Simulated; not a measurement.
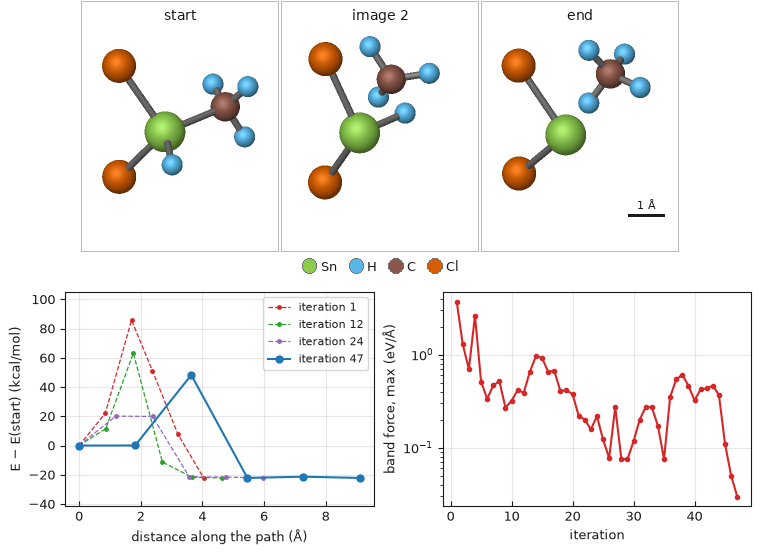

A search for the minimum-energy path of CH$_{4}$Cl$_{2}$Sn by the nudged elastic band. Images are numbered from 0 (start) to 5 (end). The plot follows the band through its iterations. A ball-and-stick model, seen at a tilt.

These are results of RKS B3LYP-D4/def2-SVP, not measurements.

Input
```yaml
crystal:
  periodic: [false, false, false]
  atoms:
    - { symbol: Sn, position_ang: [0.201547, -0.040269, 0.532043] }
    - { symbol: H, position_ang: [-0.468019, -0.209775, 2.100287] }
    - { symbol: C, position_ang: [2.333733, 0.02704, 0.278917] }
    - { symbol: H, position_ang: [2.763658, -0.940031, 0.574852] }
    - { symbol: H, position_ang: [2.545085, 0.223262, -0.780884] }
    - { symbol: H, position_ang: [2.749104, 0.833254, 0.899652] }
    - { symbol: Cl, position_ang: [-0.699088, 1.942842, -0.396866] }
    - { symbol: Cl, position_ang: [-0.621221, -1.836322, -0.7733] }
basis:
  gaussian: { orbitals: def2-SVP }
hamiltonian:
  xc: b3lyp
  dispersion: d4
neb:
  order_check: false
  images: 4
  f_tol: 0.05
  max_iterations: 60
  climbing: false
  final_atoms:
    - { symbol: Sn, position_ang: [-1.12061702, -0.11716767, 0.36160437] }
    - { symbol: H, position_ang: [1.75039121, 0.08014736, 1.85055399] }
    - { symbol: C, position_ang: [2.23923382, 0.07899274, 0.86263543] }
    - { symbol: H, position_ang: [2.00124783, -0.84820346, 0.32164709] }
    - { symbol: H, position_ang: [1.90865073, 0.94702086, 0.27440098] }
    - { symbol: H, position_ang: [3.32744264, 0.13873359, 1.01327751] }
    - { symbol: Cl, position_ang: [-0.74988121, 1.69825822, -1.18366728] }
    - { symbol: Cl, position_ang: [-0.55166901, -1.97778064, -1.06575108] }
  initial_path:
    images:
      - { positions_ang: [[0.201547, -0.040269, 0.532043], [-0.468019, -0.209775, 2.100287], [2.333733, 0.02704, 0.278917], [2.763658, -0.940031, 0.574852], [2.545085, 0.223262, -0.780884], [2.749104, 0.833254, 0.899652], [-0.699088, 1.942842, -0.396866], [-0.621221, -1.836322, -0.7733]] }
      - { positions_ang: [[0.11980332, -0.03195578, 0.32362797], [0.14287966, -0.12924359, 1.91391574], [2.29982479, 0.02416816, 0.4403698], [2.70429928, -0.97154991, 0.56285885], [2.43804591, 0.35544154, -0.5846245], [2.80872541, 0.71872155, 1.10474225], [-0.89284194, 1.93744091, -0.54563909], [-0.81593743, -1.90302188, -0.78055002]] }
      - { positions_ang: [[0.03805965, -0.02364257, 0.11521294], [0.75377831, -0.04871218, 1.72754448], [2.26591658, 0.02129632, 0.6018226], [2.64494055, -1.00306883, 0.55086569], [2.33100682, 0.48762108, -0.388365], [2.86834682, 0.6041891, 1.30983249], [-1.08659587, 1.93203981, -0.69441217], [-1.01065386, -1.96972175, -0.78780004]] }
      - { positions_ang: [[-0.22637316, -0.0390223, 0.08112521], [1.19746035, 0.0092723, 1.67759788], [2.24701675, 0.03168687, 0.71856629], [2.49245852, -0.98470332, 0.50022471], [2.20371996, 0.63237286, -0.177308], [2.98401455, 0.46528502, 1.3325576], [-1.09675451, 1.88312306, -0.85177243], [-0.99674346, -1.99801348, -0.84629026]] }
      - { positions_ang: [[-0.67349509, -0.07809498, 0.22136479], [1.47392578, 0.04470983, 1.76407594], [2.24312528, 0.05533981, 0.79060086], [2.24685317, -0.91645339, 0.4109359], [2.05618535, 0.78969686, 0.04854649], [3.1557286, 0.30200931, 1.17291755], [-0.92331786, 1.79069064, -1.01771986], [-0.77420623, -1.98789706, -0.95602067]] }
      - { positions_ang: [[-1.12061702, -0.11716767, 0.36160437], [1.75039121, 0.08014736, 1.85055399], [2.23923382, 0.07899274, 0.86263543], [2.00124783, -0.84820346, 0.32164709], [1.90865073, 0.94702086, 0.27440098], [3.32744264, 0.13873359, 1.01327751], [-0.74988121, 1.69825822, -1.18366728], [-0.55166901, -1.97778064, -1.06575108]] }
```

Command:
```bash
dft run input.yaml --threads 2 --pin off --max-ram 3072MiB --backend cpu --events-out ev --progress --plain --runs-dir out
```

Did the band converge, and can the barrier be trusted?

Answer. The run is converged, with reservations. The band converged in 47 iterations. The largest component of the band force went from 3.7 to 0.03 eV/Å. No image climbed, so unless symmetry puts the highest image on the saddle point, the true maximum along this path can be higher. The first iteration put the highest image at 85.8 kcal/mol. The highest point, image 2, lies 48.3 kcal/mol above the start and 70.4 kcal/mol above the end; the end is at −22.2 kcal/mol relative to the start.

Run time: a run of the B3LYP-D4/def2-SVP path search behind this (8 atoms in its input) took 11 min of wall time on 2 threads of Intel Xeon Platinum 8375C (Ice Lake), with a peak memory of 0.24 GiB. The host was shared, and the program was a development build.
